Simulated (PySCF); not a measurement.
# C5H6F2: core binding energies at several levels of theory, part 2 of 4

PySCF 2.14.0. Atoms count from 0.

**5. X-ray photoelectron lines: PBE0, X2C**

The job: settings as JSON, then the geometry in Å.

```
{"job": {"kind": "xps", "xc": "PBE0"}, "charge": 0, "multiplicity": 1}
C     -2.319391     0.078338     0.000737
C     -1.165437    -0.507750    -0.309672
C      0.016595     0.222398    -0.867767
F      0.484825    -0.429204    -1.982956
C      1.131184     0.319648     0.138525
C      2.340804    -0.212748     0.029433
F      0.759488     1.030204     1.204922
H     -3.148307    -0.482970     0.438607
H     -2.476149     1.148927    -0.164757
H     -1.005932    -1.578036    -0.135513
H     -0.279443     1.248538    -1.154996
H      3.081182    -0.080452     0.819486
H      2.591759    -0.779260    -0.866033
```

Level: delta-SCF UKS PBE0, pcX-2 on the ionised atom, pcseg-1 elsewhere, spin-free X2C.

The log of the run:

```text
ground state, core basis on atom 0 (C), 159 functions
  cycle   1  E = -393.44933028  |g| = 6.09e-01
  cycle   2  E = -393.36793115  |g| = 8.93e-01
  cycle   3  E = -393.51948433  |g| = 1.05e-01
  cycle   4  E = -393.52195729  |g| = 4.42e-02
  cycle   5  E = -393.52238185  |g| = 1.31e-02
  cycle   6  E = -393.52241783  |g| = 3.12e-03
  cycle   7  E = -393.52241892  |g| = 7.46e-04
  cycle   8  E = -393.52242022  |g| = 2.06e-04
  E(ground) = -393.52240373 Eh
hole in C 1s of atom 0
  cycle   1  E = -382.28344550  |g| = 1.51e+00
  cycle   2  E = -380.76673335  |g| = 1.96e+00
  cycle   3  E = -382.59784149  |g| = 6.64e-01
  cycle   4  E = -382.81508414  |g| = 2.68e-01
  cycle   5  E = -382.83948850  |g| = 1.51e-01
  cycle   6  E = -382.84928469  |g| = 4.82e-02
  cycle   7  E = -382.85031791  |g| = 1.33e-02
  cycle   8  E = -382.85041806  |g| = 4.82e-03
  cycle   9  E = -382.85044912  |g| = 2.15e-03
  cycle  10  E = -382.85046403  |g| = 1.32e-03
  cycle  11  E = -382.85046733  |g| = 7.34e-04
  cycle  12  E = -382.85046934  |g| = 2.88e-04
  E(ion) = -382.85041569 Eh   <S^2> = 0.7811   hole on atom = 1.000   binding energy = 290.400 eV
ground state, core basis on atom 1 (C), 159 functions
  cycle   1  E = -393.52436108  |g| = 6.00e-02
  cycle   2  E = -393.52419823  |g| = 3.20e-02
  cycle   3  E = -393.52418011  |g| = 3.29e-02
  cycle   4  E = -393.52445037  |g| = 2.05e-03
  cycle   5  E = -393.52445085  |g| = 3.24e-04
  E(ground) = -393.52424703 Eh
hole in C 1s of atom 1
  cycle   1  E = -382.28010908  |g| = 1.52e+00
  cycle   2  E = -381.40364988  |g| = 1.89e+00
  cycle   3  E = -382.76410597  |g| = 3.93e-01
  cycle   4  E = -382.82195528  |g| = 2.12e-01
  cycle   5  E = -382.84189527  |g| = 7.86e-02
  cycle   6  E = -382.84454828  |g| = 2.41e-02
  cycle   7  E = -382.84487760  |g| = 8.44e-03
  cycle   8  E = -382.84497062  |g| = 4.92e-03
  cycle   9  E = -382.84504259  |g| = 2.98e-03
  cycle  10  E = -382.84507489  |g| = 1.77e-03
  cycle  11  E = -382.84507938  |g| = 6.09e-04
  cycle  12  E = -382.84508038  |g| = 2.20e-04
  E(ion) = -382.84487957 Eh   <S^2> = 0.7868   hole on atom = 1.000   binding energy = 290.600 eV
ground state, core basis on atom 2 (C), 159 functions
  cycle   1  E = -393.52653280  |g| = 6.15e-02
  cycle   2  E = -393.52648811  |g| = 2.84e-02
  cycle   3  E = -393.52653703  |g| = 2.38e-02
  cycle   4  E = -393.52664543  |g| = 4.41e-03
  cycle   5  E = -393.52665000  |g| = 5.09e-04
  cycle   6  E = -393.52664966  |g| = 1.70e-04
  E(ground) = -393.52660036 Eh
hole in C 1s of atom 2
  cycle   1  E = -382.20184585  |g| = 1.52e+00
  cycle   2  E = -381.23834943  |g| = 2.03e+00
  cycle   3  E = -382.67335253  |g| = 4.13e-01
  cycle   4  E = -382.72325348  |g| = 2.40e-01
  cycle   5  E = -382.74995566  |g| = 6.02e-02
  cycle   6  E = -382.75158426  |g| = 1.77e-02
  cycle   7  E = -382.75174006  |g| = 5.22e-03
  cycle   8  E = -382.75175350  |g| = 2.66e-03
  cycle   9  E = -382.75176061  |g| = 9.69e-04
  cycle  10  E = -382.75176163  |g| = 6.36e-04
  cycle  11  E = -382.75176133  |g| = 2.51e-04
  E(ion) = -382.75172768 Eh   <S^2> = 0.7647   hole on atom = 1.000   binding energy = 293.199 eV
ground state, core basis on atom 3 (F), 159 functions
  cycle   1  E = -393.57201729  |g| = 1.12e-01
  cycle   2  E = -393.57175221  |g| = 5.73e-02
  cycle   3  E = -393.57184566  |g| = 5.11e-02
  cycle   4  E = -393.57223587  |g| = 4.91e-03
  cycle   5  E = -393.57224268  |g| = 7.13e-04
  cycle   6  E = -393.57224282  |g| = 1.62e-04
  E(ground) = -393.57206309 Eh
hole in F 1s of atom 3
  cycle   1  E = -367.24427729  |g| = 2.60e+00
  cycle   2  E = -367.12168758  |g| = 2.13e+00
  cycle   3  E = -368.05149933  |g| = 4.74e-01
  cycle   4  E = -368.09564727  |g| = 3.28e-01
  cycle   5  E = -368.14790550  |g| = 6.57e-02
  cycle   6  E = -368.14969983  |g| = 2.43e-02
  cycle   7  E = -368.14997561  |g| = 5.73e-03
  cycle   8  E = -368.14998908  |g| = 1.86e-03
  cycle   9  E = -368.14999124  |g| = 3.98e-04
  E(ion) = -368.14974736 Eh   <S^2> = 0.7557   hole on atom = 1.000   binding energy = 691.776 eV
ground state, core basis on atom 4 (C), 159 functions
  cycle   1  E = -393.52786489  |g| = 8.42e-02
  cycle   2  E = -393.52708198  |g| = 9.17e-02
  cycle   3  E = -393.52843157  |g| = 2.06e-02
  cycle   4  E = -393.52849345  |g| = 9.12e-03
  cycle   5  E = -393.52851338  |g| = 8.53e-04
  cycle   6  E = -393.52851471  |g| = 1.91e-04
  E(ground) = -393.52856873 Eh
hole in C 1s of atom 4
  cycle   1  E = -382.21269061  |g| = 1.52e+00
  cycle   2  E = -380.59648400  |g| = 2.32e+00
  cycle   3  E = -382.64758100  |g| = 5.23e-01
  cycle   4  E = -382.73936559  |g| = 2.96e-01
  cycle   5  E = -382.76960873  |g| = 8.76e-02
  cycle   6  E = -382.77248213  |g| = 2.42e-02
  cycle   7  E = -382.77282823  |g| = 6.69e-03
  cycle   8  E = -382.77290733  |g| = 4.47e-03
  cycle   9  E = -382.77295327  |g| = 2.85e-03
  cycle  10  E = -382.77298158  |g| = 1.84e-03
  cycle  11  E = -382.77298750  |g| = 8.29e-04
  cycle  12  E = -382.77298914  |g| = 4.04e-04
  E(ion) = -382.77310888 Eh   <S^2> = 0.7961   hole on atom = 1.000   binding energy = 292.671 eV
ground state, core basis on atom 5 (C), 159 functions
  cycle   1  E = -393.52319172  |g| = 6.18e-02
  cycle   2  E = -393.52298713  |g| = 3.76e-02
  cycle   3  E = -393.52309050  |g| = 3.09e-02
  cycle   4  E = -393.52332116  |g| = 3.87e-03
  cycle   5  E = -393.52332295  |g| = 3.61e-04
  E(ground) = -393.52324754 Eh
hole in C 1s of atom 5
  cycle   1  E = -382.29965262  |g| = 1.51e+00
  cycle   2  E = -381.83190575  |g| = 1.67e+00
  cycle   3  E = -382.81376843  |g| = 3.45e-01
  cycle   4  E = -382.84973348  |g| = 2.06e-01
  cycle   5  E = -382.86379516  |g| = 4.46e-02
  cycle   6  E = -382.86453990  |g| = 1.18e-02
  cycle   7  E = -382.86462950  |g| = 4.46e-03
  cycle   8  E = -382.86464821  |g| = 3.25e-03
  cycle   9  E = -382.86466192  |g| = 1.13e-03
  cycle  10  E = -382.86466501  |g| = 8.10e-04
  cycle  11  E = -382.86466515  |g| = 2.22e-04
  E(ion) = -382.86469826 Eh   <S^2> = 0.7723   hole on atom = 1.000   binding energy = 290.034 eV
ground state, core basis on atom 6 (F), 159 functions
  cycle   1  E = -393.57258947  |g| = 1.10e-01
  cycle   2  E = -393.57230631  |g| = 5.09e-02
  cycle   3  E = -393.57221389  |g| = 5.44e-02
  cycle   4  E = -393.57278256  |g| = 4.36e-03
  cycle   5  E = -393.57278630  |g| = 8.78e-04
  cycle   6  E = -393.57278734  |g| = 1.74e-04
  E(ground) = -393.57281323 Eh
hole in F 1s of atom 6
  cycle   1  E = -367.22336397  |g| = 2.60e+00
  cycle   2  E = -367.19287265  |g| = 2.08e+00
  cycle   3  E = -368.03178552  |g| = 4.71e-01
  cycle   4  E = -368.05452452  |g| = 3.93e-01
  cycle   5  E = -368.12757406  |g| = 3.33e-02
  cycle   6  E = -368.12786167  |g| = 2.09e-02
  cycle   7  E = -368.12806974  |g| = 5.65e-03
  cycle   8  E = -368.12808444  |g| = 1.08e-03
  cycle   9  E = -368.12808574  |g| = 5.20e-04
  cycle  10  E = -368.12808536  |g| = 1.98e-04
  E(ion) = -368.12811741 Eh   <S^2> = 0.7554   hole on atom = 1.000   binding energy = 692.385 eV
```

Wall time 72 s (1 thread of Arm Neoverse V1, shared host); peak memory 0.63 GiB.

The holes in one table. −ε is the ground-state orbital energy:

```
     hole  stands for                                  environment  ΔSCF (eV)  −ε (eV)   ⟨S²⟩
C1s on C0          C0                         terminal =CH2 carbon     290.40    278.8  0.781
C1s on C1          C1                                    alkene CH     290.60    279.0  0.787
C1s on C2          C2                   allylic sp3 CH bonded to F     293.20    281.2  0.765
F1s on F3          F3                    fluorine on an sp3 carbon     691.78    674.6  0.756
C1s on C4          C4  fully substituted alkene carbon bonded to F     292.67    280.9  0.796
C1s on C5          C5                         terminal =CH2 carbon     290.03    278.4  0.772
F1s on F6          F6                             vinylic fluorine     692.39    675.2  0.755
```

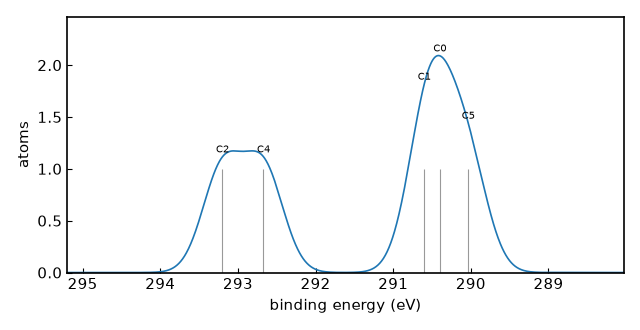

The C1s photoelectron lines, weighted by the number of atoms. Lines are broadened to a width of 0.60 eV (Gaussian).

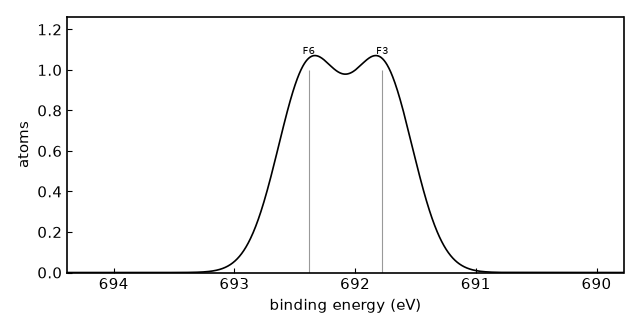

The F1s photoelectron lines, weighted by the number of atoms. Lines are broadened to a width of 0.60 eV (Gaussian).

**6. Core-electron binding energies: PBE, X2C**

Settings changed since step 5:

```diff
@@ -1,2 +1,2 @@
-{"job": {"kind": "xps", "xc": "PBE0"}, "charge": 0, "multiplicity": 1}
+{"job": {"kind": "xps", "xc": "PBE"}, "charge": 0, "multiplicity": 1}
 C     -2.319391     0.078338     0.000737
```

Level: delta-SCF UKS PBE, pcX-2 on the ionised atom, pcseg-1 elsewhere, spin-free X2C.

The log of the run:

```text
ground state, core basis on atom 0 (C), 159 functions
  cycle   1  E = -393.41845862  |g| = 6.58e-01
  cycle   2  E = -393.20265139  |g| = 1.19e+00
  cycle   3  E = -393.49224594  |g| = 2.59e-01
  cycle   4  E = -393.50992272  |g| = 6.60e-02
  cycle   5  E = -393.51067453  |g| = 3.45e-02
  cycle   6  E = -393.51093926  |g| = 6.01e-03
  cycle   7  E = -393.51094198  |g| = 4.25e-03
  cycle   8  E = -393.51094837  |g| = 9.25e-04
  cycle   9  E = -393.51094828  |g| = 1.38e-04
  E(ground) = -393.51092186 Eh
hole in C 1s of atom 0
  cycle   1  E = -382.28725555  |g| = 1.52e+00
  cycle   2  E = -380.16135192  |g| = 2.29e+00
  cycle   3  E = -382.50623845  |g| = 7.76e-01
  cycle   4  E = -382.74976632  |g| = 4.67e-01
  cycle   5  E = -382.82066232  |g| = 2.57e-01
  cycle   6  E = -382.84723822  |g| = 1.19e-01
  cycle   7  E = -382.85428051  |g| = 3.13e-02
  cycle   8  E = -382.85476991  |g| = 5.84e-03
  cycle   9  E = -382.85478126  |g| = 4.82e-03
  cycle  10  E = -382.85479239  |g| = 1.29e-03
  cycle  11  E = -382.85479378  |g| = 5.05e-04
  cycle  12  E = -382.85479291  |g| = 3.07e-04
  E(ion) = -382.85471684 Eh   <S^2> = 0.7705   hole on atom = 1.000   binding energy = 289.970 eV
ground state, core basis on atom 1 (C), 159 functions
  cycle   1  E = -393.51256467  |g| = 7.49e-02
  cycle   2  E = -393.51177124  |g| = 6.00e-02
  cycle   3  E = -393.51141849  |g| = 6.95e-02
  cycle   4  E = -393.51268934  |g| = 8.41e-03
  cycle   5  E = -393.51270724  |g| = 1.41e-03
  cycle   6  E = -393.51270666  |g| = 5.13e-04
  cycle   7  E = -393.51270610  |g| = 1.74e-04
  E(ground) = -393.51242533 Eh
hole in C 1s of atom 1
  cycle   1  E = -382.28310663  |g| = 1.53e+00
  cycle   2  E = -379.78323906  |g| = 2.45e+00
  cycle   3  E = -382.47132374  |g| = 7.95e-01
  cycle   4  E = -382.74367303  |g| = 4.78e-01
  cycle   5  E = -382.82485236  |g| = 2.13e-01
  cycle   6  E = -382.84540282  |g| = 7.54e-02
  cycle   7  E = -382.84768528  |g| = 3.31e-02
  cycle   8  E = -382.84820843  |g| = 8.34e-03
  cycle   9  E = -382.84824034  |g| = 4.88e-03
  cycle  10  E = -382.84825418  |g| = 1.63e-03
  cycle  11  E = -382.84825596  |g| = 7.48e-04
  cycle  12  E = -382.84825551  |g| = 4.36e-04
  E(ion) = -382.84797580 Eh   <S^2> = 0.7725   hole on atom = 1.000   binding energy = 290.194 eV
ground state, core basis on atom 2 (C), 159 functions
  cycle   1  E = -393.51427106  |g| = 7.63e-02
  cycle   2  E = -393.51391299  |g| = 5.09e-02
  cycle   3  E = -393.51387180  |g| = 5.19e-02
  cycle   4  E = -393.51437716  |g| = 1.39e-02
  cycle   5  E = -393.51442629  |g| = 2.27e-03
  cycle   6  E = -393.51442641  |g| = 4.93e-04
  E(ground) = -393.51437175 Eh
hole in C 1s of atom 2
  cycle   1  E = -382.20781929  |g| = 1.53e+00
  cycle   2  E = -378.66078271  |g| = 3.00e+00
  cycle   3  E = -382.32226952  |g| = 1.03e+00
  cycle   4  E = -382.64875770  |g| = 5.52e-01
  cycle   5  E = -382.74154552  |g| = 1.99e-01
  cycle   6  E = -382.75256212  |g| = 1.17e-01
  cycle   7  E = -382.75948803  |g| = 3.51e-02
  cycle   8  E = -382.76005720  |g| = 8.62e-03
  cycle   9  E = -382.76008129  |g| = 5.07e-03
  cycle  10  E = -382.76009306  |g| = 1.25e-03
  cycle  11  E = -382.76009475  |g| = 4.87e-04
  E(ion) = -382.76005361 Eh   <S^2> = 0.7616   hole on atom = 1.000   binding energy = 292.640 eV
ground state, core basis on atom 3 (F), 159 functions
  cycle   1  E = -393.55985990  |g| = 1.41e-01
  cycle   2  E = -393.55874897  |g| = 9.80e-02
  cycle   3  E = -393.55874197  |g| = 9.67e-02
  cycle   4  E = -393.56012477  |g| = 1.69e-02
  cycle   5  E = -393.56020240  |g| = 1.36e-03
  cycle   6  E = -393.56020142  |g| = 7.94e-04
  cycle   7  E = -393.56020283  |g| = 2.43e-04
  E(ground) = -393.55996743 Eh
hole in F 1s of atom 3
  cycle   1  E = -367.23931640  |g| = 2.61e+00
  cycle   2  E = -366.12906782  |g| = 2.68e+00
  cycle   3  E = -367.69105792  |g| = 9.46e-01
  cycle   4  E = -367.96588112  |g| = 5.96e-01
  cycle   5  E = -368.10800512  |g| = 2.76e-01
  cycle   6  E = -368.14473811  |g| = 8.74e-02
  cycle   7  E = -368.14772789  |g| = 4.33e-02
  cycle   8  E = -368.14852052  |g| = 5.89e-03
  cycle   9  E = -368.14852957  |g| = 3.83e-03
  cycle  10  E = -368.14853731  |g| = 8.30e-04
  cycle  11  E = -368.14853742  |g| = 2.20e-04
  E(ion) = -368.14821469 Eh   <S^2> = 0.7546   hole on atom = 1.000   binding energy = 691.489 eV
ground state, core basis on atom 4 (C), 159 functions
  cycle   1  E = -393.51553705  |g| = 9.00e-02
  cycle   2  E = -393.51364299  |g| = 1.14e-01
  cycle   3  E = -393.51563992  |g| = 4.47e-02
  cycle   4  E = -393.51589450  |g| = 2.70e-02
  cycle   5  E = -393.51608278  |g| = 2.25e-03
  cycle   6  E = -393.51608400  |g| = 6.80e-04
  cycle   7  E = -393.51608277  |g| = 3.09e-04
  E(ground) = -393.51613651 Eh
hole in C 1s of atom 4
  cycle   1  E = -382.21957016  |g| = 1.53e+00
  cycle   2  E = -378.28481694  |g| = 3.03e+00
  cycle   3  E = -382.20644543  |g| = 1.17e+00
  cycle   4  E = -382.63807480  |g| = 6.00e-01
  cycle   5  E = -382.75187964  |g| = 2.34e-01
  cycle   6  E = -382.77096768  |g| = 1.24e-01
  cycle   7  E = -382.77862185  |g| = 3.80e-02
  cycle   8  E = -382.77933557  |g| = 1.08e-02
  cycle   9  E = -382.77938216  |g| = 5.87e-03
  cycle  10  E = -382.77940116  |g| = 1.83e-03
  cycle  11  E = -382.77940431  |g| = 9.20e-04
  cycle  12  E = -382.77940511  |g| = 4.11e-04
  E(ion) = -382.77954597 Eh   <S^2> = 0.7754   hole on atom = 1.000   binding energy = 292.158 eV
ground state, core basis on atom 5 (C), 159 functions
  cycle   1  E = -393.51149333  |g| = 7.69e-02
  cycle   2  E = -393.51059477  |g| = 6.67e-02
  cycle   3  E = -393.51065523  |g| = 6.26e-02
  cycle   4  E = -393.51163343  |g| = 1.59e-02
  cycle   5  E = -393.51168597  |g| = 1.23e-03
  cycle   6  E = -393.51168512  |g| = 9.39e-04
  cycle   7  E = -393.51168563  |g| = 9.64e-05
  E(ground) = -393.51156649 Eh
hole in C 1s of atom 5
  cycle   1  E = -382.30390484  |g| = 1.52e+00
  cycle   2  E = -380.15194219  |g| = 2.28e+00
  cycle   3  E = -382.51597280  |g| = 7.93e-01
  cycle   4  E = -382.79369171  |g| = 4.08e-01
  cycle   5  E = -382.84508770  |g| = 2.23e-01
  cycle   6  E = -382.86375067  |g| = 1.05e-01
  cycle   7  E = -382.86926875  |g| = 2.69e-02
  cycle   8  E = -382.86962101  |g| = 6.66e-03
  cycle   9  E = -382.86964063  |g| = 4.01e-03
  cycle  10  E = -382.86964603  |g| = 7.36e-04
  cycle  11  E = -382.86964616  |g| = 3.89e-04
  E(ion) = -382.86967041 Eh   <S^2> = 0.7656   hole on atom = 1.000   binding energy = 289.581 eV
ground state, core basis on atom 6 (F), 159 functions
  cycle   1  E = -393.56007310  |g| = 1.37e-01
  cycle   2  E = -393.55891301  |g| = 8.48e-02
  cycle   3  E = -393.55735186  |g| = 1.17e-01
  cycle   4  E = -393.56025334  |g| = 1.77e-02
  cycle   5  E = -393.56032212  |g| = 1.74e-03
  cycle   6  E = -393.56032403  |g| = 1.26e-03
  cycle   7  E = -393.56032296  |g| = 1.98e-04
  E(ground) = -393.56035347 Eh
hole in F 1s of atom 6
  cycle   1  E = -367.21722618  |g| = 2.62e+00
  cycle   2  E = -365.11939114  |g| = 2.87e+00
  cycle   3  E = -365.36017910  |g| = 1.76e+00
  cycle   4  E = -366.57325073  |g| = 1.34e+00
  cycle   5  E = -368.06913740  |g| = 3.18e-01
  cycle   6  E = -368.06091710  |g| = 3.60e-01
  cycle   7  E = -368.12343979  |g| = 6.38e-02
  cycle   8  E = -368.12433570  |g| = 4.83e-02
  cycle   9  E = -368.12561341  |g| = 1.85e-02
  cycle  10  E = -368.12577143  |g| = 7.48e-03
  cycle  11  E = -368.12579895  |g| = 1.96e-03
  cycle  12  E = -368.12580014  |g| = 9.91e-04
  cycle  13  E = -368.12580036  |g| = 2.00e-04
  E(ion) = -368.12583318 Eh   <S^2> = 0.7543   hole on atom = 1.000   binding energy = 692.109 eV
```

Wall time 37 s (1 thread of Arm Neoverse V1, shared host); peak memory 0.63 GiB.

Binding energies by hole, beside the orbital energy of the ground state; the difference holds orbital relaxation and, for a density functional, its self-interaction error:

```
     hole  stands for                                  environment  ΔSCF (eV)  −ε (eV)   ⟨S²⟩
C1s on C0          C0                         terminal =CH2 carbon     289.97    269.5  0.771
C1s on C1          C1                                    alkene CH     290.19    269.7  0.772
C1s on C2          C2                   allylic sp3 CH bonded to F     292.64    271.8  0.762
F1s on F3          F3                    fluorine on an sp3 carbon     691.49    660.6  0.755
C1s on C4          C4  fully substituted alkene carbon bonded to F     292.16    271.5  0.775
C1s on C5          C5                         terminal =CH2 carbon     289.58    269.1  0.766
F1s on F6          F6                             vinylic fluorine     692.11    661.2  0.754
```

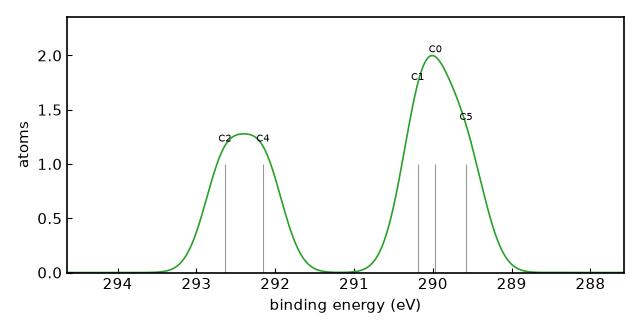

The C1s photoelectron lines, weighted by the number of atoms. Lines are broadened to a width of 0.60 eV (Gaussian).

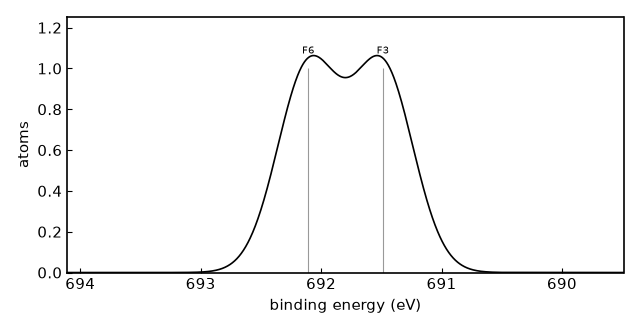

The F1s photoelectron lines, weighted by the number of atoms. Lines are broadened to a width of 0.60 eV (Gaussian).

(Continued in part 3 of 4.)
